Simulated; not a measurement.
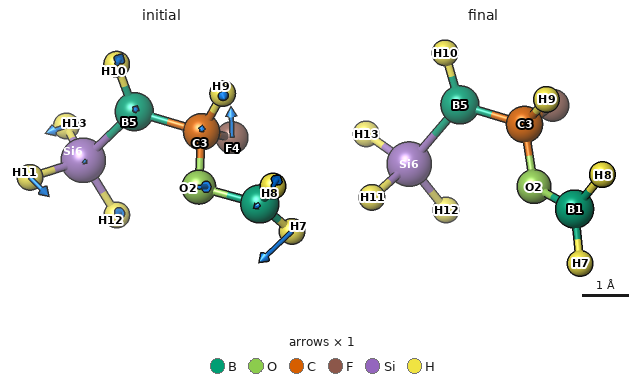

The structure of CH7B2FOSi (coarse preliminary run) before (left) and after (right) a relaxation, at one scale. The blue arrows give the displacements, at their true length.

A ball-and-stick model, seen at a tilt.

The start comes from a force field.

All numbers below come from an electronic-structure code, RKS PBE-D4/def2-SVP. Set-up: force threshold 0.03 eV/Å; at most 200 steps.

Q: What changed between the two?

A: H7 moves most after the best rigid fit: 1.22 Å. Largest moves by element: H 1.22 Å, F 0.72 Å, O 0.55 Å, B 0.20 Å, C 0.17 Å, Si 0.12 Å. Near-neighbour distances that change, for instance: B1–O2 1.472 → 1.362 Å, B5–Si6 1.927 → 2.018 Å, B1–H7 1.132 → 1.213 Å, Si6–H13 1.431 → 1.506 Å. Among the angles between lasting bonds that change: B5–C3–H9 107.7° → 120.6°, B1–O2–C3 109.0° → 121.8°, F4–C3–B5 104.0° → 92.1°. Among other motions, groups turn about B1–O2 by about 90°, O2–C3 by about 35°, C3–B5 by about 30°. After 21 accepted moves (23 points after the start) the energy has fallen by 118.9 kJ/mol. Largest force component: 3.1 eV/Å at the start, 0.018 eV/Å at the end. The line search rejected the trial steps at points 7, 9 of the run, counted from 0. The forces were under the threshold at step 12 (counted from 0), but the run went on from there. The run took 41 s on 4 threads of Arm Neoverse V1, on a shared host.
